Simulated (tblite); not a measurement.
**CH₂Br₂: molecular dynamics**

System: CH₂Br₂ (dibromomethane), SMILES BrCBr.
Method: GFN2-xTB Langevin dynamics, gas phase (tblite 0.8.0).

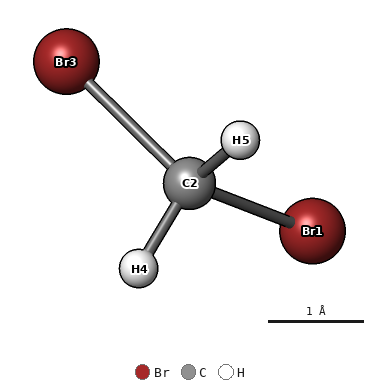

Figure 1. The structure as given in the input (ball-and-stick view, seen at an oblique angle; atoms are numbered from 1 in the order of the input). Bond lengths as drawn: Br–C 1.94 Å and C–H 1.09 Å.

## Input file
```
{"job": {"dt": 1.5, "steps": 8000, "equilibration": 400, "friction": 0.005, "h_mass": 4.0, "temperature": 300, "xc": "GFN2-xTB", "basis": "xTB", "kind": "md"}, "charge": 0, "multiplicity": 1}
Br     1.627354     0.875592    -0.002380
C      0.004682    -0.185847    -0.011359
Br    -1.592757     0.912482    -0.047377
H      0.009900    -0.806805    -0.904421
H     -0.014690    -0.784012     0.896795
```

The first line tells a small driver script what to run in tblite; the rest is the geometry in Å.

Run on 1 CPU thread, shared host.

Launch command:
```bash
OMP_NUM_THREADS=1 python <driver script> task.json out
```

## Log
```
t/fs     T/K   E - E0/eV
     0.0    187.1     0.0000
   525.0    217.4     0.0590
  1050.0    282.4     0.1156
  1575.0    234.6     0.0931
  2100.0    202.8     0.1105
  2625.0    183.8     0.0992
  3150.0    207.2     0.0693
  3675.0    241.9     0.0753
  4200.0    259.1     0.1006
  4725.0    164.4     0.0572
  5250.0    415.0     0.0780
  5775.0    352.4     0.1858
  6300.0    263.5     0.1221
  6825.0    239.7     0.0845
  7350.0    183.6     0.0833
  7875.0    295.9     0.2450
  8400.0    387.8     0.2053
  8925.0    159.3     0.1885
  9450.0    195.3     0.0860
  9975.0    270.3     0.1509
 10500.0    207.3     0.0371
 11025.0    515.8     0.2702
 11550.0    379.0     0.0376
 12075.0    338.6     0.1787
 12600.0    239.9     0.1441
```

## Trajectory as extended XYZ (Å, eV, eV/Å), 25 frames, from step=0 to step=8400
```
5
Properties=species:S:1:pos:R:3:forces:R:3 step=0 time_fs=0.0 energy=-307.74203 temperature=187.1
Br    1.6274    0.8756   -0.0024    0.0020   0.0010   0.0000
C     0.0047   -0.1858   -0.0114    0.0010   0.0000  -0.0030
Br   -1.5928    0.9125   -0.0474   -0.0030   0.0010   0.0000
H     0.0099   -0.8068   -0.9044    0.0010   0.0000   0.0000
H    -0.0147   -0.7840    0.8968   -0.0010  -0.0020   0.0030
5
Properties=species:S:1:pos:R:3:forces:R:3 step=350 time_fs=525.0 energy=-307.68299 temperature=217.4
Br    1.2435    0.8782    0.4527    0.0040   0.1470  -0.0960
C    -0.6149    0.4050    0.2887   -0.5150  -0.3420   1.0490
Br   -1.8628    1.9670    0.3013    0.5040  -0.5330  -0.1110
H    -0.7533   -0.1717   -0.6277   -0.0930   0.2190   0.1500
H    -0.8630   -0.1928    1.2130    0.1000   0.5090  -0.9920
5
Properties=species:S:1:pos:R:3:forces:R:3 step=700 time_fs=1050.0 energy=-307.62643 temperature=282.4
Br    0.6545    0.7692    0.7847   -0.1270  -0.0450  -0.1440
C    -0.4855    1.6638   -0.4883   -1.8010  -1.6370   0.0610
Br   -2.1700    2.3537    0.3381    0.3120  -0.2330  -0.0550
H    -0.0135    2.5324   -0.8129    0.8960   1.1410  -0.7910
H    -0.8489    0.9598   -1.3024    0.7210   0.7730   0.9280
5
Properties=species:S:1:pos:R:3:forces:R:3 step=1050 time_fs=1575.0 energy=-307.64898 temperature=234.6
Br    1.3339    1.3844    0.6016    0.0070   0.0100  -0.5020
C    -0.0011    1.7921   -0.8179    1.0050   1.3570   0.6160
Br   -1.5186    2.5114    0.1133   -0.3400   0.0800  -0.2550
H     0.4320    2.5755   -1.4989   -0.3990  -0.8050   0.6180
H    -0.2339    0.8743   -1.2935   -0.2740  -0.6420  -0.4760
5
Properties=species:S:1:pos:R:3:forces:R:3 step=1400 time_fs=2100.0 energy=-307.63150 temperature=202.8
Br    1.0714    1.5426    0.2015    0.7020   0.0430   0.7300
C    -0.0600    1.7992   -1.3079    0.0120  -0.7380   0.0230
Br   -1.2281    3.3144   -1.0096    0.0640   0.0380  -0.3330
H     0.6184    1.8754   -2.1774   -0.7520   0.2160   0.2050
H    -0.6633    0.8773   -1.2802   -0.0270   0.4400  -0.6260
5
Properties=species:S:1:pos:R:3:forces:R:3 step=1750 time_fs=2625.0 energy=-307.64280 temperature=183.8
Br    0.5932    1.1100   -0.1962   -0.1100   0.6860  -0.1860
C     0.3590    2.8942   -1.0389   -0.3160  -0.1130   0.1270
Br   -1.4975    3.1364   -1.7383    0.5910   0.0150   0.4970
H     0.6245    3.6924   -0.2956   -0.3660  -0.7870  -0.8100
H     0.9514    2.8747   -1.9550    0.2000   0.2000   0.3720
5
Properties=species:S:1:pos:R:3:forces:R:3 step=2100 time_fs=3150.0 energy=-307.67278 temperature=207.2
Br   -0.1847    1.0438   -1.9420   -0.0860  -0.2470  -0.1270
C     0.0390    2.6855   -1.0099    0.2140   0.8910  -0.4940
Br   -1.5629    3.8707   -1.1158    0.5220  -0.4330   0.1510
H     0.3266    2.4998    0.0026   -0.3890  -0.2110   0.7910
H     0.8787    3.2403   -1.4422   -0.2610   0.0000  -0.3210
5
Properties=species:S:1:pos:R:3:forces:R:3 step=2450 time_fs=3675.0 energy=-307.66672 temperature=241.9
Br   -1.3174    1.9008   -2.6792    0.2350  -0.2690  -0.2480
C    -0.4843    3.2984   -1.6501   -0.0510   0.5510  -0.5350
Br   -1.9248    4.1938   -0.7083    0.2440   0.1060   0.4010
H     0.2990    2.8840   -1.0220   -0.2800  -0.0240   0.3320
H    -0.0462    4.0567   -2.3196   -0.1480  -0.3640   0.0510
5
Properties=species:S:1:pos:R:3:forces:R:3 step=2800 time_fs=4200.0 energy=-307.64148 temperature=259.1
Br   -2.2082    1.9666   -2.8054    0.2150   0.1700   0.3140
C    -0.7873    2.4485   -1.5584    1.7990  -0.3590  -0.6080
Br   -0.7074    4.2783   -0.9928   -0.3080   0.4290   0.0140
H    -0.8251    1.8515   -0.6484   -0.2710  -0.1680  -0.1970
H     0.2290    2.2874   -2.0713   -1.4350  -0.0720   0.4770
5
Properties=species:S:1:pos:R:3:forces:R:3 step=3150 time_fs=4725.0 energy=-307.68486 temperature=164.4
Br   -2.2850    2.6549   -3.0162   -0.0420  -0.3710   0.0530
C    -0.4260    2.1893   -2.7004    0.1260   1.2640  -0.3010
Br    0.3007    3.4872   -1.4109    0.0870  -0.2400  -0.0830
H    -0.2733    1.2064   -2.2952   -0.2050  -0.3310   0.0010
H     0.0813    2.3851   -3.6546    0.0350  -0.3210   0.3300
5
Properties=species:S:1:pos:R:3:forces:R:3 step=3500 time_fs=5250.0 energy=-307.66404 temperature=415.0
Br   -2.1820    3.5819   -3.0882    0.1420  -0.1350  -0.0040
C    -0.9803    3.1756   -1.6113   -0.1190  -0.4060  -0.0360
Br    0.8834    3.4994   -2.0115    0.0120   0.4370   0.0630
H    -1.3865    3.7125   -0.7618    0.4590   0.3510   0.1410
H    -0.9727    2.1147   -1.3850   -0.4950  -0.2480  -0.1630
5
Properties=species:S:1:pos:R:3:forces:R:3 step=3850 time_fs=5775.0 energy=-307.55624 temperature=352.4
Br   -1.7924    4.9256   -3.9510    0.5110  -0.2330   0.4880
C    -0.6925    3.8087   -2.6897    0.6670   0.1460  -2.6120
Br    1.1201    4.3025   -2.4276    0.3760   0.4500   0.0110
H    -1.1757    3.7505   -1.8009   -1.4550   0.2410   2.6150
H    -0.6606    2.8318   -3.1263   -0.0980  -0.6040  -0.5020
5
Properties=species:S:1:pos:R:3:forces:R:3 step=4200 time_fs=6300.0 energy=-307.61996 temperature=263.5
Br   -0.6478    4.6363   -4.5484   -0.6000   0.3370  -0.3290
C    -0.1674    4.3149   -2.7403    0.6790   0.9110   0.5190
Br    1.7948    4.3354   -2.7269   -0.0240  -0.1430   0.3840
H    -0.5040    5.0569   -1.9834    0.0570  -0.1410  -0.8430
H    -0.5312    3.3569   -2.4674   -0.1120  -0.9640   0.2690
5
Properties=species:S:1:pos:R:3:forces:R:3 step=4550 time_fs=6825.0 energy=-307.65749 temperature=239.7
Br   -0.8913    3.8640   -4.8618    0.0870   0.0200   0.0670
C    -0.0913    4.6852   -3.3148   -0.3600   1.2780   1.0150
Br    1.6318    3.9138   -2.7911   -0.2940   0.0410  -0.1330
H     0.0956    5.7920   -3.5176   -0.2580  -1.3580   0.1170
H    -0.7999    4.5860   -2.4291    0.8250   0.0190  -1.0660
5
Properties=species:S:1:pos:R:3:forces:R:3 step=4900 time_fs=7350.0 energy=-307.65876 temperature=183.6
Br   -0.1210    4.1548   -5.4782    0.2440   0.1270   0.2870
C     0.2773    4.4240   -3.5676   -0.5500   1.0450   0.2260
Br    1.5195    3.2221   -2.8326    0.6950  -0.6940   0.1520
H     0.6837    5.4547   -3.3688   -0.6040  -0.8150  -0.4940
H    -0.6721    4.2391   -3.0429    0.2150   0.3370  -0.1720
5
Properties=species:S:1:pos:R:3:forces:R:3 step=5250 time_fs=7875.0 energy=-307.49707 temperature=295.9
Br    1.2476    4.0597   -5.5370   -0.4710   0.1350  -0.4040
C     1.6519    4.4048   -3.7117    1.1470  -0.5400   0.3120
Br    2.2376    2.7643   -2.8741    0.6930  -0.8860   0.2460
H     2.5187    5.0813   -3.6970   -0.5700   0.0730   0.2700
H     0.8506    4.5629   -3.0219   -0.7990   1.2180  -0.4230
5
Properties=species:S:1:pos:R:3:forces:R:3 step=5600 time_fs=8400.0 energy=-307.53670 temperature=387.8
Br    2.0437    4.7193   -5.4941    0.7110  -0.0060  -0.0940
C     2.1019    4.8000   -3.5495   -0.2400  -0.1570   0.2960
Br    1.9410    2.9854   -2.7900   -0.0250   0.3170  -0.0800
H     3.0005    5.2391   -3.0365   -0.8620  -0.1450  -1.0400
H     1.1490    5.3247   -3.4189    0.4160  -0.0090   0.9170
5
Properties=species:S:1:pos:R:3:forces:R:3 step=5950 time_fs=8925.0 energy=-307.55357 temperature=159.3
Br    1.9958    4.1841   -5.4937    0.4390  -0.0810   0.0650
C     2.4608    4.5504   -3.6539   -0.6430  -0.1880   0.3680
Br    1.1592    3.4216   -2.5011    1.0040   0.6530  -0.4290
H     3.5292    4.3479   -3.3897   -1.1140  -0.0360  -0.3100
H     2.1482    5.5927   -3.5069    0.3140  -0.3480   0.3060
5
Properties=species:S:1:pos:R:3:forces:R:3 step=6300 time_fs=9450.0 energy=-307.65599 temperature=195.3
Br    2.1875    4.2723   -4.5432   -0.4910   0.3010  -0.8910
C     2.6642    3.8157   -2.7871    1.2870   0.4230   0.9560
Br    1.2336    3.5988   -1.5263   -0.5070  -0.0910   0.1360
H     3.2007    2.8594   -2.8513    0.0440   0.3260   0.2550
H     3.2897    4.6583   -2.3675   -0.3330  -0.9580  -0.4570
5
Properties=species:S:1:pos:R:3:forces:R:3 step=6650 time_fs=9975.0 energy=-307.59109 temperature=270.3
Br    3.2767    3.9574   -4.1154    0.4690  -0.2480   0.4520
C     3.0715    2.6950   -2.6114   -0.9580  -0.9010  -0.6100
Br    1.8539    3.4882   -1.3118    0.1550  -0.1890  -0.0170
H     2.5365    1.8282   -3.1139    0.5850   0.7580   0.8400
H     3.9694    2.3455   -2.0686   -0.2500   0.5810  -0.6650
5
Properties=species:S:1:pos:R:3:forces:R:3 step=7000 time_fs=10500.0 energy=-307.70490 temperature=207.3
Br    3.6549    4.2531   -4.3312    0.0320   0.1180  -0.2510
C     3.0967    3.2939   -2.7526    0.3090  -0.8610  -0.1610
Br    2.1897    4.4058   -1.5160   -0.1720   0.4400   0.5280
H     2.3700    2.5192   -3.0465    0.4580   0.1160  -0.0300
H     4.0181    2.8646   -2.3074   -0.6260   0.1850  -0.0850
5
Properties=species:S:1:pos:R:3:forces:R:3 step=7350 time_fs=11025.0 energy=-307.47181 temperature=515.8
Br    2.9752    3.9226   -4.9214    0.0520  -0.0040  -0.0950
C     1.9569    3.7043   -3.3399   -0.5020  -1.8150   1.7270
Br    1.7454    5.4019   -2.2944    0.3150  -0.7620  -0.2580
H     0.9170    3.3823   -3.5323    0.4020   0.3810  -0.4150
H     2.3670    2.7846   -2.6947   -0.2680   2.2000  -0.9580
5
Properties=species:S:1:pos:R:3:forces:R:3 step=7700 time_fs=11550.0 energy=-307.70441 temperature=379.0
Br    2.3797    3.5111   -4.9771    0.1090   0.0130  -0.3030
C     1.2254    3.0402   -3.5285   -0.9760  -0.1990   0.0290
Br    0.7491    4.6133   -2.4703    0.1010  -0.0920   0.0830
H     0.2426    2.6514   -3.9102    1.0070   0.1420   0.1980
H     1.7559    2.3199   -2.9005   -0.2410   0.1360  -0.0070
5
Properties=species:S:1:pos:R:3:forces:R:3 step=8050 time_fs=12075.0 energy=-307.56337 temperature=338.6
Br    1.3433    3.2631   -4.7770   -0.5730   0.3810   0.4930
C    -0.1109    3.2968   -3.3981   -1.3100  -0.8660  -0.9880
Br    0.0069    4.4603   -1.9228    0.2990   0.6380   0.2410
H    -1.1458    3.4147   -3.8717    1.5020   0.1530   0.1870
H    -0.0846    2.2944   -2.9891    0.0820  -0.3060   0.0670
5
Properties=species:S:1:pos:R:3:forces:R:3 step=8400 time_fs=12600.0 energy=-307.59789 temperature=239.9
Br    0.6867    3.2339   -4.6709    0.9640  -0.6360  -0.8930
C    -0.6325    4.2567   -3.8401   -0.8750  -1.0710   1.4030
Br    0.2130    5.4284   -2.5336   -0.2320   0.1700   0.0610
H    -1.1867    4.8304   -4.5678   -0.1960   0.1270   0.0070
H    -1.2509    3.4685   -3.2816    0.3380   1.4100  -0.5780
```

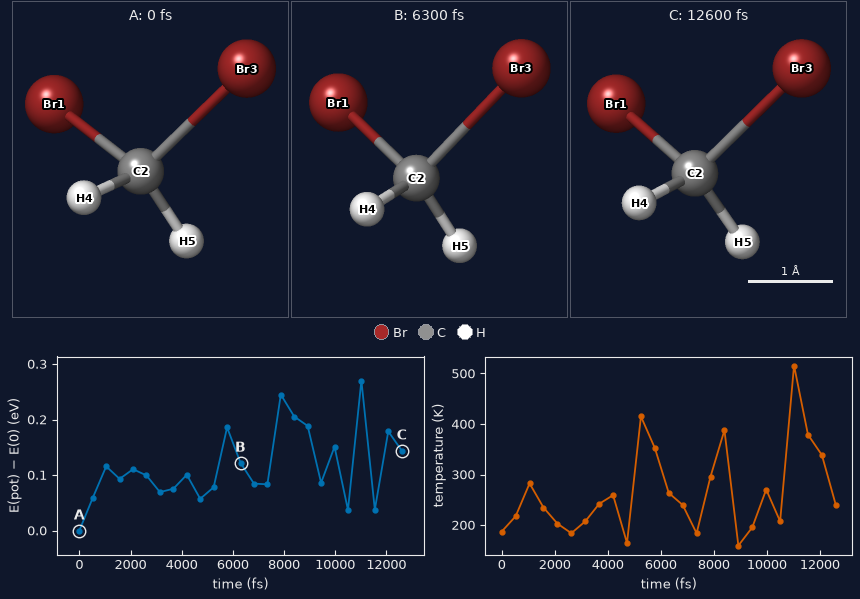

Figure 2. Frames of the molecular dynamics (ball-and-stick, seen at a tilt) above the curves, on which the letters mark them. The trajectory kept here has 25 frames over 12600 fs. The temperature starts at 187 K, ranges from 159 to 516 K and averages 283 K over the second half. The potential energy ends 0.144 eV above its first value. After an unweighted best fit of the last frame on the first, the root-mean-square displacement is 0.06 Å.

## Results in brief

| quantity | value |
| --- | --- |
| outcome | finished |
| mean temperature over the second half | 283 K |
| trajectory | 25 frames kept, 12600 fs |
| wall time | 17 s |
| peak memory | 0.39 GiB |

Hardware: one thread of Arm Neoverse V2. The machine was shared with other jobs.
